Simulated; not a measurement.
The calculation's input:

```
crystal:
  periodic: [false, false, false]
  atoms:
    - {symbol: O, position_ang: [0.180539, 1.478755, -1.124033]}
    - {symbol: Ge, position_ang: [-0.386027, 0.249606, 0.017071]}
    - {symbol: P, position_ang: [1.167416, -1.441457, -0.124243]}
    - {symbol: Br, position_ang: [-2.422881, -0.582090, -0.714081]}
    - {symbol: H, position_ang: [-0.407604, 2.235855, -1.186831]}
    - {symbol: H, position_ang: [-0.676129, 0.888963, 1.388004]}
    - {symbol: H, position_ang: [2.074111, -0.752448, 0.728611]}
    - {symbol: H, position_ang: [0.562875, -2.134385, 0.959600]}
basis:
  gaussian: {orbitals: def2-TZVPP}
hamiltonian: {xc: pbe0, dispersion: d4}
output: {orbitals: {seedname: orbitals}}
```

Run with:

```sh
dft run in.yaml --threads 4 --pin off --events-out ev --progress --plain --max-ram 10444MiB
```

Geometry: PBE0-D4/def2-TZVP.

Theory: RKS PBE0-D4/def2-TZVPP.

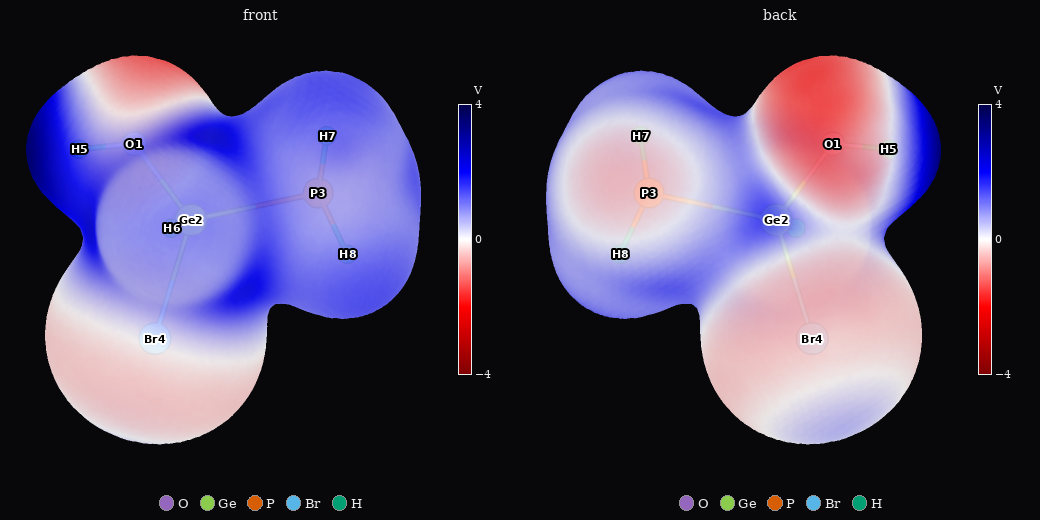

BrGeH4OP (SMILES [OH][GeH]([PH2])[Br]). The electrostatic potential painted on the density surface at 0.004 e/bohr³, seen from the front and from behind; red is negative and blue positive.

Describe the electrostatic potential map.

Answer. The most negative region (about −1.5 V, or −35 kcal/mol for a unit charge) lies over O1, the most positive (about +3.4 V, or +78 kcal/mol for a unit charge) over H5. Br4 shows a σ-hole: about +0.5 V, or +12 kcal/mol for a unit charge at the tip opposite its bond, against about −0.4 V, or −9 kcal/mol for a unit charge on its flanks. O1 is a likely acceptor of a hydrogen bond.

Time and hardware: the PBE0-D4/def2-TZVPP single point behind this (8 atoms in its input) took 4.1 s (wall time) on 4 threads of Arm Neoverse V1. The host was shared, so the time is rough. The program was a development build.
